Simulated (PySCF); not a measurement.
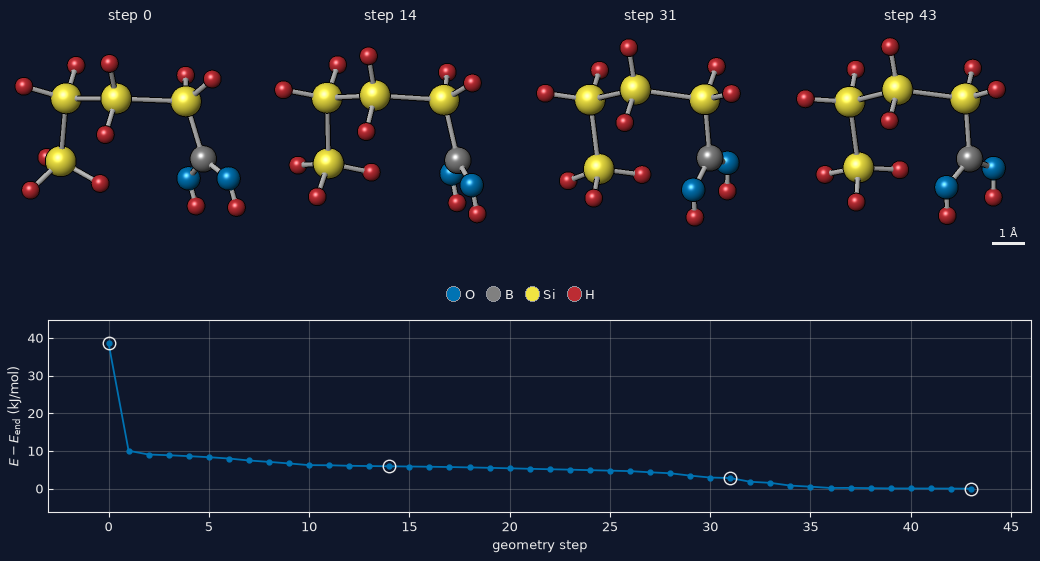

Frames of a relaxation of BSi₄H₁₁O₂, marked on the history of the run. The picture is a ball-and-stick view, seen at a tilt.

The start comes from GFN2-xTB. Its atoms were then displaced at random by about 0.01 Å.

Computed with PBE0-D3(BJ)/def2-SVP geometry optimisation, gas phase in PySCF. 

Question: Describe the path.

Answer: The largest move after the best rigid fit is that of an H atom, 2.30 Å. By element the largest moves are H 2.30 Å, O 2.05 Å, Si 0.64 Å, B 0.49 Å. Among the contacts that change: B–Si 1.959 → 2.034 Å, H–Si 1.440 → 1.500 Å, H–O 0.929 → 0.965 Å, Si–Si 2.317 → 2.347 Å. Bond angles that change, for instance: H–Si–H 100.8° → 108.4°, Si–Si–Si 115.6° → 108.5°, Si–Si–H 103.0° → 109.4°. Among other motions, groups turn about B–Si by about 70°, Si–Si by about 35°, Si–Si by about 25°. After 43 geometry steps the energy has fallen by 38.6 kJ/mol. The run took 14 min on 1 thread of Arm Neoverse V1, on a shared host. From step 0 to 14: an H atom moves most (0.97 Å), energy −32.7 kJ/mol. From step 14 to 31: an H atom moves most (1.49 Å), energy −3.12 kJ/mol. From step 31 to 43: an H atom moves most (0.40 Å), energy −2.82 kJ/mol.
